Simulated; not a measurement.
# CH$_{6}$OSi···H$_{2}$: what the fields show

Input

```
crystal:
  periodic: [false, false, false]
  atoms:
    - {symbol: Si, position_ang: [-0.616500, 0.972399, -0.182852]}
    - {symbol: H, position_ang: [1.595641, -2.728459, -0.847092]}
    - {symbol: H, position_ang: [-2.106886, 1.030032, -0.206085]}
    - {symbol: H, position_ang: [-0.117017, 2.376685, -0.243270]}
    - {symbol: C, position_ang: [-0.009361, 0.117103, 1.346385]}
    - {symbol: H, position_ang: [1.236184, -2.102210, -1.041404]}
    - {symbol: O, position_ang: [-0.052301, 0.103109, -1.471348]}
    - {symbol: H, position_ang: [-0.349659, 0.646066, 2.240304]}
    - {symbol: H, position_ang: [-0.384064, -0.907831, 1.391598]}
    - {symbol: H, position_ang: [1.082213, 0.083235, 1.363472]}
    - {symbol: H, position_ang: [-0.278249, 0.409872, -2.349808]}
basis:
  gaussian: {orbitals: def2-TZVPP}
hamiltonian: {xc: pbe0, dispersion: d4}
output: {orbitals: {seedname: orbitals}}
```

Run with:

```sh
dft run in.yaml --threads 4 --pin off --events-out ev --progress --plain --max-ram 9574MiB
```

The product side of a reaction path; geometry: PBE0-D4/def2-TZVP.

All numbers below come from an electronic-structure code, RKS PBE0-D4/def2-TZVPP.

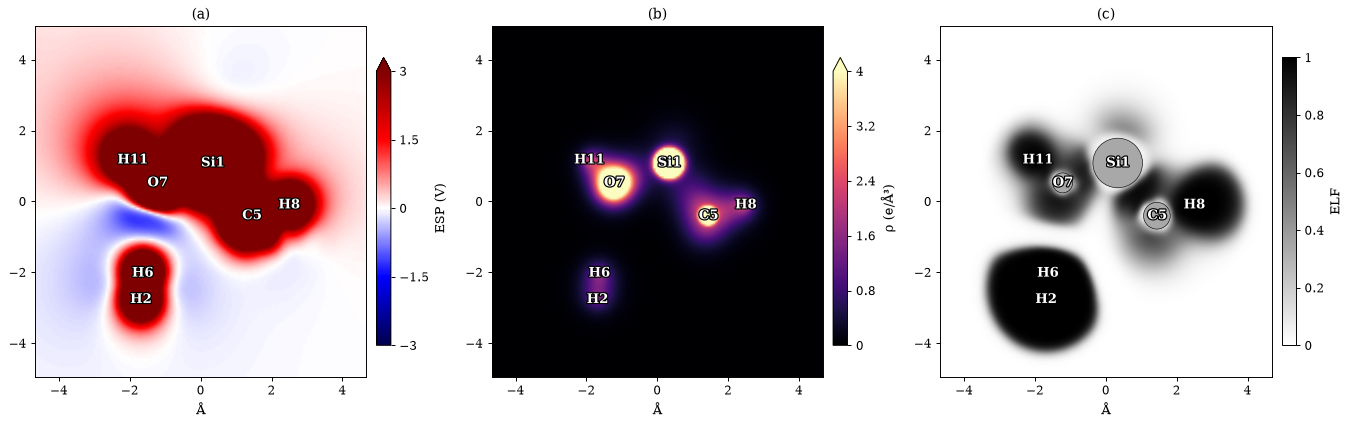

Figure 1. (a) electrostatic potential; (b) electron density; (c) electron localisation function on the plane of atoms Si1, O7 and H11. Grey discs cover the atomic cores in the ELF map.

**What do the fields say about this system?**

The plane passes through Si, H, C and O nuclei. O7···H6 (2.59 Å): the density falls to about 0.04 e/Å³ on the way; the ELF dips to about 0 between them (a weak contact between the two molecules). Si–O (1.65 Å): ρ is about 1.2 e/Å³ halfway; the ELF peaks at about 0.85 between the atoms (a polar covalent bond). C–Si (1.85 Å): ρ is about 1 e/Å³ halfway; the ELF peaks at about 0.95 between the atoms; a shared electron pair. H–H (0.75 Å): the density is about 1.8 e/Å³ at the midpoint; the ELF is about 1 at the midpoint. O–H (0.96 Å): the density is about 3.8 e/Å³ at the midpoint; the ELF climbs to about 1 towards the hydrogen, as it does in any bond to H: a covalent bond by its length. The ELF also peaks beside O7, away from the bonds: lone-pair regions. Outside the dense part of the complex the potential is most negative (−1.2 V) near O7.

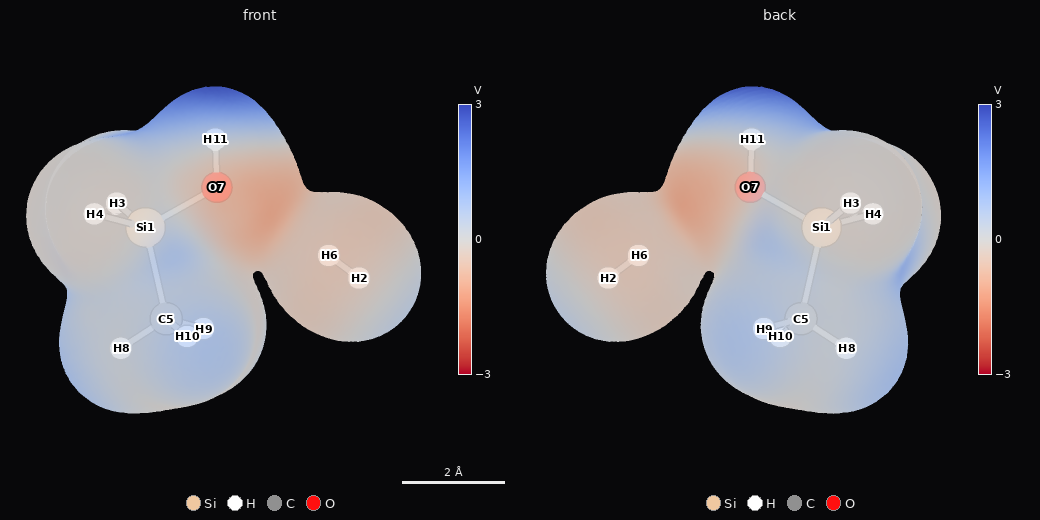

Figure 2. The molecular electrostatic potential painted on the density surface at 0.002 e/bohr³, seen from the front and from behind; the colour scale runs from red (negative) to blue (positive).

**Where is the surface potential most negative and most positive?**

The most negative region (about −1.1 V) lies over O7, the most positive (about +2.6 V) over H11. O7 is a likely acceptor of a hydrogen bond.

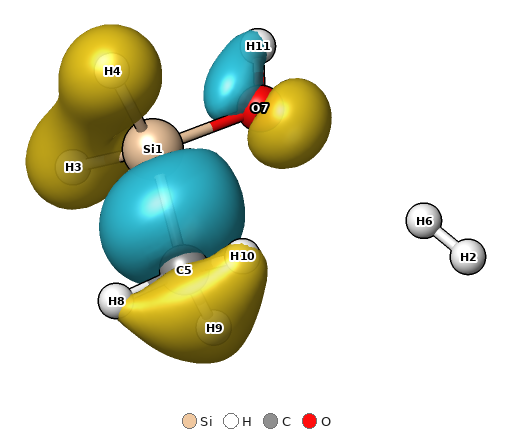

Figure 3. The HOMO−1 at ±0.15 Å⁻³ᐟ² (yellow and cyan are the two phases), seen at a tilt.

**What is the character of this orbital?**

Its weight (Hirshfeld) is mainly on C5 (about 35 %), Si1 (about 25 %), O7 (about 10 %), H3 (about 10 %) and H4 (about 10 %). Its energy is −8.94 eV.

The PBE0-D4/def2-TZVPP run behind this (11 atoms in its input) took 0.7 s of wall time on 4 threads of AMD EPYC 9R45. The host was shared with other jobs. The program was a development build.
